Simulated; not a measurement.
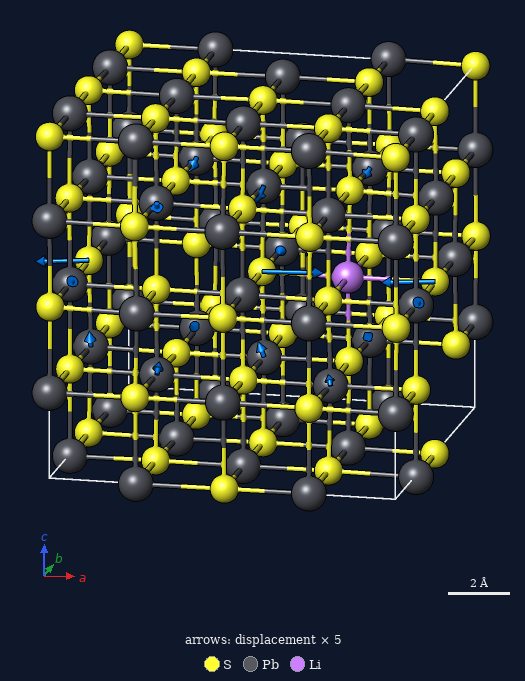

A relaxation of a defect cell of composition S$_{32}$Pb$_{30}$Li. The starting structure is drawn; blue arrows show the displacements, 5 times their true length.

A ball-and-stick model of the cell of the calculation (origin shifted), seen slightly off an axis.

The atoms of the start lie slightly off their symmetric places, so part of the fall in energy undoes that.

These are results of DFT, PBEsol, PAW, plane waves, not measurements. Set-up: plane-wave cutoff 420 eV; k-point mesh 1 × 1 × 1; mesh shifted by (0.25, 0.25, 0.25); collinear spin; atoms relaxed in a fixed cell; force threshold 0.03 eV/Å; at most 80 steps.

Which element moves most?

Sulfur: up to 0.42 Å, against 0.13 Å for lead.

What happened in the run?

The energy falls by 0.720 eV per cell of the calculation in 5 geometry steps. Largest force component: 0.63 eV/Å at the start, 0.027 eV/Å at the end. The atom that moves furthest is an S atom (0.42 Å along +a). By element the largest moves are S 0.42 Å, Pb 0.13 Å, Li 0.05 Å. The cell doesn't change. Near-neighbour distances that change, for instance: Li–S 2.967 → 2.552 Å, Li–S 2.928 → 2.555 Å, Pb–S 2.947 → 3.069 Å, Pb–S 2.901 → 3.023 Å. Bond angles that change, for instance: Pb–S–Pb 179.1° → 163.7°, Pb–S–Pb 177.9° → 163.4°, Pb–S–Pb 177.4° → 163.8°.

Time and hardware: the PBEsol relaxation behind this (63 atoms in its input) needed 19 s on one NVIDIA H100 GPU, with 4 threads of AMD EPYC 7R13. Command: `dft run in.yaml --threads 4 --pin off --max-ram 38950MiB --runs-dir r --events-out ev --progress --plain --backend cuda --devices 0, --max-vram 37GiB`. The host was shared, and the program was a development build.
